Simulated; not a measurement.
## Geometry relaxation, with input and output: C$_{3}$H$_{9}$Al (part 2 of 2)

The same run, continued: C$_{3}$H$_{9}$Al; RKS PBE0-D4/def2-TZVP. The geometry is a transition state displaced along its imaginary mode. The reaction was set up to form Al1–C5 and C2–C6 and to break Al1–C2 (atoms counted from 1 in the order of the input); sticks are drawn by distance alone.

Geometry of the input (Å):
```
Al -0.7209  -0.8329  -0.1317
C  0.8169  -0.9528  1.0324
H  -0.5133  -1.8710  -1.3616
H  -2.1537  -0.7991  0.6279
C  -0.5902  1.2387  -1.1317
C  0.3239  1.2746  -0.2018
H  0.4798  -1.8210  1.5876
H  1.1032  -0.1435  1.7424
H  1.7003  -1.1714  0.4213
H  -0.3483  0.9497  -2.1611
H  -1.6133  1.5859  -0.9152
H  1.3927  0.9865  -0.3587
H  0.1229  1.5564  0.8502
```

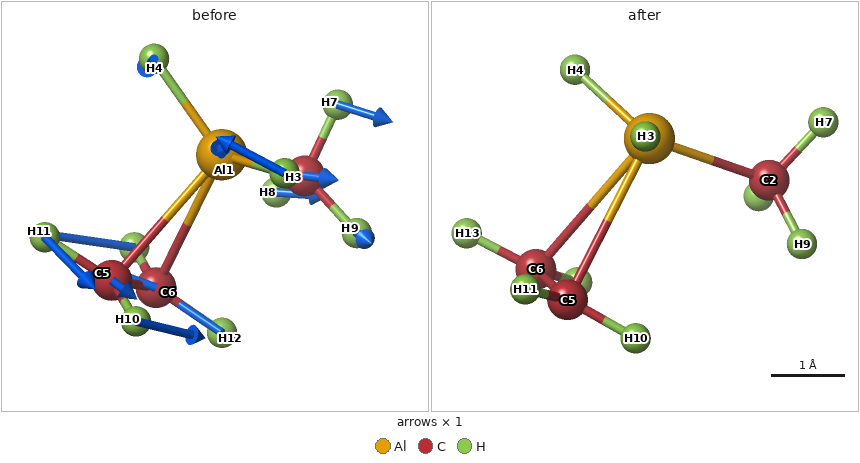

*Before (left) and after (right) the relaxation, at one scale (ball-and-stick view, seen at a tilt). The blue arrows give the displacements, at true length.*

The largest move after the best rigid fit is that of H13, 1.57 Å. Largest moves by element: H 1.57 Å, C 0.74 Å, Al 0.43 Å. Distances before and after: Al1–C5 2.304 → 2.523 Å, Al1–C6 2.353 → 2.522 Å, C5–C6 1.304 → 1.338 Å, Al1–C2 1.932 → 1.965 Å. Among the angles that change: H4–Al1–C6 112.8° → 82.7°, C2–Al1–C6 73.8° → 99.6°, H3–Al1–C5 103.8° → 81.3°. After 54 geometry steps the energy has fallen by 13.9 kcal/mol. Largest force component: 2.7 eV/Å at the start, 0.004 eV/Å at the end. The line search rejected the trial steps at points 4, 18, 23, 24, 29, 30, 33, 34 and more (counted from 0) and went back. (Atoms are counted from 1 in the order of the input.)

```
mean field -9847.89432502 eV, -361.9034413019 hartree, gradient 1.8e-5 eV, S^2 0.000000; 1 other end points of the search recorded, 0 dependent functions left out
the calculation of the forces begins
reference -9847.89436135 eV, -361.9034426372 hartree; 20, 20 occupied and 164, 164 virtual orbitals, 1215 factors
Total energy: -9848.09651647 eV, -361.9108717007 hartree
Atom 0 at    -0.769063    -0.743286     0.339930 Å, force     0.002307    -0.000248    -0.000774 eV/Å
Atom 1 at     1.021533    -1.398623     0.816367 Å, force     0.000419    -0.001760    -0.000289 eV/Å
Atom 2 at    -1.509277    -1.351125    -0.940424 Å, force    -0.000720    -0.000418     0.000209 eV/Å
Atom 3 at    -1.698842    -0.094364     1.466407 Å, force     0.000335     0.000466    -0.000003 eV/Å
Atom 4 at    -0.188022     1.056867    -1.329799 Å, force     0.000827     0.000192    -0.000614 eV/Å
Atom 5 at    -0.220964     1.671194    -0.142155 Å, force    -0.000305    -0.001728    -0.001027 eV/Å
Atom 6 at     0.941711    -2.389665     1.277457 Å, force     0.001038     0.004035    -0.001347 eV/Å
Atom 7 at     1.530837    -0.757218     1.541874 Å, force    -0.001047    -0.002530    -0.002569 eV/Å
Atom 8 at     1.677402    -1.512687    -0.052260 Å, force    -0.002019     0.000530     0.003888 eV/Å
Atom 9 at     0.700655     0.539934    -1.677120 Å, force    -0.000554    -0.000180     0.000439 eV/Å
Atom 10 at    -1.032443     1.084084    -2.007617 Å, force     0.000244     0.000236     0.000681 eV/Å
Atom 11 at     0.640275     1.674892     0.518044 Å, force    -0.000787     0.001220     0.000819 eV/Å
Atom 12 at    -1.093904     2.220098     0.189199 Å, force     0.000264     0.000185     0.000588 eV/Å
Dipole moment:     0.226295     0.455305    -0.225769 e Å
```

**Trajectory as extended XYZ (Å, eV, eV/Å), 8 of the 55 frames kept, from step=1 to step=55**
```
13
Properties=species:S:1:pos:R:3:forces:R:3 step=1 energy=-9847.49369
Al   -0.7209   -0.8329   -0.1317   -0.6732  -0.7210  -0.0798
C     0.8169   -0.9528    1.0324    0.7859   0.6155   0.6185
H    -0.5133   -1.8710   -1.3616   -0.1271   0.4520   0.0175
H    -2.1537   -0.7991    0.6279    0.2311   0.2487  -0.2666
C    -0.5902    1.2387   -1.1317   -2.1288   0.3434  -2.0661
C     0.3239    1.2746   -0.2018    2.6990   0.0122   2.3375
H     0.4798   -1.8210    1.5876    0.4557  -0.4729   0.4305
H     1.1032   -0.1435    1.7424   -0.3569  -0.7318  -0.3084
H     1.7003   -1.1714    0.4213   -0.0631  -0.3250   0.2548
H    -0.3483    0.9497   -2.1611   -0.1654   0.1928   0.3247
H    -1.6133    1.5859   -0.9152    0.4626  -0.2128  -0.2606
H     1.3927    0.9865   -0.3587   -1.0693   0.4628  -0.1225
H     0.1229    1.5564    0.8502   -0.0504   0.1361  -0.8795
13
Properties=species:S:1:pos:R:3:forces:R:3 step=9 energy=-9848.08016
Al   -0.6884   -0.8627    0.0898   -0.0168  -0.0233   0.0032
C     0.9346   -1.2639    1.1337   -0.0338   0.0185   0.0170
H    -0.8788   -1.5560   -1.3408    0.0146   0.0260   0.0170
H    -2.0079   -0.4071    0.8674    0.0135   0.0034   0.0029
C    -0.5669    1.2372   -1.3385    0.0430   0.0200   0.0701
C     0.1969    1.4790   -0.2643   -0.0655  -0.0447  -0.1028
H     0.8112   -2.2545    1.5861   -0.0029  -0.0180   0.0002
H     1.0909   -0.5613    1.9569    0.0094  -0.0005  -0.0075
H     1.8487   -1.3016    0.5365    0.0061   0.0105  -0.0331
H    -0.1363    0.9216   -2.2847   -0.0393   0.0267   0.0996
H    -1.6463    1.3776   -1.3113    0.1320  -0.0213  -0.0015
H     1.2771    1.3640   -0.3026   -0.1116   0.0314   0.0304
H    -0.2351    1.8280    0.6717    0.0512  -0.0287  -0.0955
13
Properties=species:S:1:pos:R:3:forces:R:3 step=16 energy=-9848.08962
Al   -0.7325   -0.8160    0.1871    0.0078  -0.0070   0.0026
C     0.9640   -1.3024    1.0571   -0.0121  -0.0017  -0.0024
H    -1.0657   -1.4755   -1.2330   -0.0008   0.0018  -0.0002
H    -1.9695   -0.3067    1.0582    0.0016   0.0026   0.0011
C    -0.4638    1.1630   -1.3687    0.0062   0.0002  -0.0096
C     0.0938    1.5406   -0.2129   -0.0207  -0.0040  -0.0095
H     0.8842   -2.3190    1.4586   -0.0011   0.0003   0.0012
H     1.2211   -0.6489    1.8948   -0.0003   0.0025   0.0033
H     1.8046   -1.3061    0.3570    0.0048   0.0030  -0.0068
H     0.1289    0.7632   -2.1840   -0.0109   0.0101   0.0229
H    -1.5280    1.2752   -1.5528    0.0292  -0.0010   0.0183
H     1.1623    1.4585   -0.0475   -0.0198   0.0017   0.0002
H    -0.4994    1.9743    0.5860    0.0162  -0.0086  -0.0211
13
Properties=species:S:1:pos:R:3:forces:R:3 step=24 energy=-9848.08367 accepted=F
Al   -0.7603   -0.7758    0.2763    0.0054  -0.0210  -0.0070
C     0.9953   -1.3401    0.9659    0.0121   0.0102  -0.0082
H    -1.2674   -1.4121   -1.1066    0.0129   0.0195   0.0309
H    -1.8903   -0.2257    1.2645    0.0307   0.0015  -0.0199
C    -0.3539    1.0994   -1.3809    0.0648   0.0690   0.1497
C    -0.0284    1.6056   -0.1769   -0.0954  -0.0624  -0.1787
H     0.9446   -2.3812    1.3057   -0.0053   0.0214  -0.0075
H     1.3329   -0.7437    1.8199   -0.0124  -0.0208  -0.0433
H     1.7739   -1.3025    0.1950   -0.0346   0.0067   0.0399
H     0.3843    0.5979   -2.0130   -0.2115   0.1435   0.1945
H    -1.3586    1.2068   -1.7955    0.2627  -0.0307   0.1137
H     0.9885    1.5300    0.2134   -0.2484   0.0214  -0.0859
H    -0.7608    2.1416    0.4320    0.2190  -0.1583  -0.1781
13
Properties=species:S:1:pos:R:3:forces:R:3 step=32 energy=-9848.09060
Al   -0.7532   -0.7887    0.2514    0.0004   0.0021  -0.0004
C     0.9864   -1.3296    0.9902   -0.0017  -0.0019  -0.0007
H    -1.2127   -1.4271   -1.1434   -0.0007  -0.0004   0.0021
H    -1.9096   -0.2421    1.2063    0.0005  -0.0015   0.0008
C    -0.3839    1.1154   -1.3766    0.0026  -0.0004  -0.0029
C     0.0047    1.5858   -0.1864   -0.0029   0.0007  -0.0022
H     0.9308   -2.3640    1.3470    0.0011  -0.0008   0.0002
H     1.2992   -0.7165    1.8399   -0.0003   0.0000  -0.0007
H     1.7823   -1.3002    0.2392    0.0000   0.0005  -0.0005
H     0.3139    0.6420   -2.0582   -0.0015   0.0012   0.0030
H    -1.4044    1.2238   -1.7266    0.0037   0.0000   0.0025
H     1.0350    1.5083    0.1422   -0.0022   0.0007   0.0008
H    -0.6885    2.0931    0.4748    0.0011  -0.0002  -0.0019
13
Properties=species:S:1:pos:R:3:forces:R:3 step=40 energy=-9848.09305
Al   -0.7667   -0.7643    0.3029    0.0082  -0.0022  -0.0017
C     1.0047   -1.3534    0.9223   -0.0113   0.0081  -0.0047
H    -1.3480   -1.3895   -1.0524    0.0022   0.0032   0.0116
H    -1.8347   -0.1770    1.3354    0.0093  -0.0031  -0.0044
C    -0.3068    1.0765   -1.3702    0.0252   0.0077   0.0437
C    -0.0838    1.6240   -0.1682   -0.0191  -0.0201  -0.0573
H     0.9586   -2.3982    1.2489    0.0003   0.0019  -0.0009
H     1.3722   -0.7713    1.7725   -0.0013  -0.0050  -0.0091
H     1.7594   -1.3083    0.1302   -0.0058   0.0000   0.0059
H     0.4752    0.5507   -1.9113   -0.0467   0.0333   0.0349
H    -1.2649    1.1684   -1.8713    0.0475   0.0009   0.0272
H     0.8901    1.5605    0.3086   -0.0544   0.0073  -0.0173
H    -0.8553    2.1819    0.3525    0.0461  -0.0319  -0.0278
13
Properties=species:S:1:pos:R:3:forces:R:3 step=47 energy=-9848.09601
Al   -0.7700   -0.7448    0.3375   -0.0077   0.0046  -0.0024
C     1.0168   -1.3801    0.8506    0.0220  -0.0013   0.0018
H    -1.4692   -1.3613   -0.9623   -0.0018  -0.0032  -0.0015
H    -1.7373   -0.1066    1.4372   -0.0005  -0.0014   0.0021
C    -0.2261    1.0522   -1.3479   -0.0078   0.0051   0.0051
C    -0.1769    1.6551   -0.1549    0.0003   0.0023   0.0028
H     0.9562   -2.4131    1.2113   -0.0003   0.0034   0.0010
H     1.4621   -0.7907    1.6577   -0.0049  -0.0046  -0.0052
H     1.7208   -1.3869    0.0120   -0.0085  -0.0019   0.0047
H     0.6274    0.5169   -1.7507    0.0038  -0.0003  -0.0007
H    -1.1070    1.1067   -1.9762    0.0060  -0.0005   0.0001
H     0.7198    1.6315    0.4559   -0.0003  -0.0012  -0.0054
H    -1.0166    2.2211    0.2297   -0.0003  -0.0009  -0.0025
13
Properties=species:S:1:pos:R:3:forces:R:3 step=55 energy=-9848.09648
Al   -0.7691   -0.7433    0.3399    0.0023  -0.0002  -0.0008
C     1.0215   -1.3986    0.8164    0.0004  -0.0018  -0.0003
H    -1.5093   -1.3511   -0.9404   -0.0007  -0.0004   0.0002
H    -1.6988   -0.0944    1.4664    0.0003   0.0005   0.0000
C    -0.1880    1.0569   -1.3298    0.0008   0.0002  -0.0006
C    -0.2210    1.6712   -0.1422   -0.0003  -0.0017  -0.0010
H     0.9417   -2.3897    1.2775    0.0010   0.0040  -0.0013
H     1.5308   -0.7572    1.5419   -0.0010  -0.0025  -0.0026
H     1.6774   -1.5127   -0.0523   -0.0020   0.0005   0.0039
H     0.7007    0.5399   -1.6771   -0.0006  -0.0002   0.0004
H    -1.0324    1.0841   -2.0076    0.0002   0.0002   0.0007
H     0.6403    1.6749    0.5180   -0.0008   0.0012   0.0008
H    -1.0939    2.2201    0.1892    0.0003   0.0002   0.0006
```

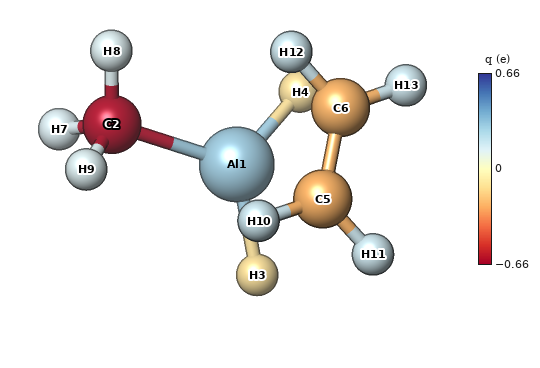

*Mulliken charges, as the colour of each atom (ball-and-stick view, seen at a tilt; atoms are numbered from 1 in the order of the input).*

By element: Al +0.31, C −0.63 to −0.24 and H −0.13 to +0.17 e.

**Key numbers**

| quantity | value |
| --- | --- |
| outcome | converged |
| total energy | −9848.0965 eV |
| mean-field energy | −9847.8944 eV |
| dispersion energy | −0.2022 eV |
| SCF solution under orbital rotations | stable |
| largest force (length of the vector) at the end | 0.004 eV/Å |
| dipole moment | 2.67 D |
| wall time | 2.2 min (CPU time 8.2 min) |
| peak memory | 0.5 GiB |
